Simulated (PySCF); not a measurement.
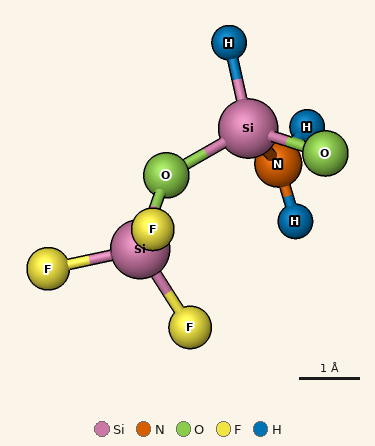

**Figure 1.** The input geometry (ball-and-stick view, seen at a tilt).

# EPR calculation of Si2NH3O2F3

System: Si2NH3O2F3, multiplicity 2.
Method: UKS BHandHLYP, IGLO-III on F N O Si, pcH-1 on H, non-relativistic, mean-field spin-orbit, GIAO (PySCF 2.14.0).

### Input file
```
{"job": {"kind": "epr", "xc": "BHandHLYP"}, "charge": 0, "multiplicity": 2}
Si     0.771948    -0.894139     0.131877
N     -0.407280    -1.865009     0.919881
O      0.056293     0.215816    -0.884676
Si    -0.427233     1.756517    -0.897087
F     -1.308976     2.096682     0.388202
F     -1.318978     2.029527    -2.189307
F      0.810008     2.761507    -0.926942
O      1.458553    -0.131249     1.424051
H      1.661570    -1.738163    -0.690745
H     -0.183233    -2.819006     1.183471
H     -1.079904    -1.440644     1.551531
```

The first line tells a small driver script what to run in PySCF; the rest is the geometry in Å.

Machine: 1 CPU thread, shared host.

Launch command:
```bash
OMP_NUM_THREADS=1 python <driver script> task.json out
```

### The program's output
```
UKS, coarse grid
  cycle   1  E = -1085.44356426  |g| = 1.01e+00
  cycle   2  E = -1084.14497972  |g| = 1.94e+00
  cycle   3  E = -1085.77967545  |g| = 4.20e-01
  cycle   4  E = -1085.84980873  |g| = 2.37e-01
  cycle   5  E = -1085.87168446  |g| = 1.32e-01
  cycle   6  E = -1085.88007316  |g| = 9.35e-02
  cycle   7  E = -1085.88860850  |g| = 3.46e-02
  cycle   8  E = -1085.89070751  |g| = 1.30e-02
  cycle   9  E = -1085.89101421  |g| = 1.60e-02
  cycle  10  E = -1085.89133733  |g| = 5.99e-03
  cycle  11  E = -1085.89141616  |g| = 3.34e-03
  cycle  12  E = -1085.89145684  |g| = 3.03e-03
  cycle  13  E = -1085.89148660  |g| = 1.23e-03
  cycle  14  E = -1085.89149979  |g| = 1.01e-03
  cycle  15  E = -1085.89150391  |g| = 7.12e-04
UKS, final grid
  cycle   1  E = -1085.89137350  |g| = 6.70e-04
  cycle   2  E = -1085.89137552  |g| = 6.37e-04
  cycle   3  E = -1085.89137719  |g| = 6.07e-04
  cycle   4  E = -1085.89138916  |g| = 3.50e-04
  cycle   5  E = -1085.89139385  |g| = 1.95e-04
  cycle   6  E = -1085.89139420  |g| = 8.25e-05
  cycle   7  E = -1085.89139425  |g| = 4.53e-05
  cycle   8  E = -1085.89139426  |g| = 1.17e-05
E = -1085.89139426 Eh   <S^2> = 0.7578 (exact 0.7500)
g shifts (ppm)      1          2          3
  rmc          -301       -301       -301
  gc            -11         47         56
  oz_so         172       8986      36333
  total        -140       8732      36089
hyperfine (MHz)  atom isotope    a_iso     a_fc   dipolar eigenvalues
    0  29Si      49.97      49.97     -2.44     -1.17      3.61
    1   14N       8.59       8.59     -7.48     -7.40     14.88
    2   17O       2.62       2.62     -3.11      1.36      1.75
    3  29Si       0.45       0.45     -0.66      0.30      0.36
    4   19F      -0.67      -0.67     -1.22     -1.07      2.30
    5   19F      -0.35      -0.35     -0.60     -0.45      1.06
    6   19F      -1.04      -1.04     -1.32     -1.04      2.36
    7   17O     -55.07     -55.07   -256.57    126.35    130.22
    8    1H       0.62       0.62     -3.91     -2.70      6.62
    9    1H     -12.03     -12.03    -10.48     -1.95     12.43
   10    1H     -11.13     -11.13    -10.58     -1.29     11.87
```

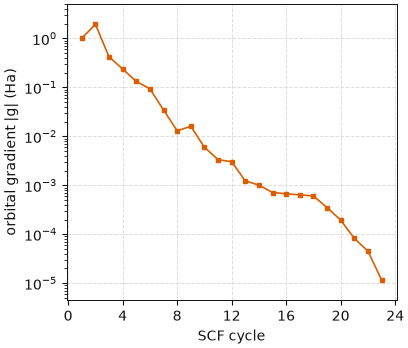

**Figure 2.** Convergence of the self-consistent field: orbital gradient |g| against the SCF cycle. All cycles printed in the log are drawn one after another.

### Summary

- outcome: converged
- total energy: −1085.891394 hartree
- ⟨S²⟩: 0.758
- isotropic g: 2.0172
- wall time: 94 s
- peak memory: 1.3 GiB

### Notes

Checks after the run noted: orbitally degenerate or nearly so: second-order g, spin-orbit hyperfine and D do not apply.

Hardware: one thread of Intel Xeon Platinum 8375C. The machine was shared with other jobs.
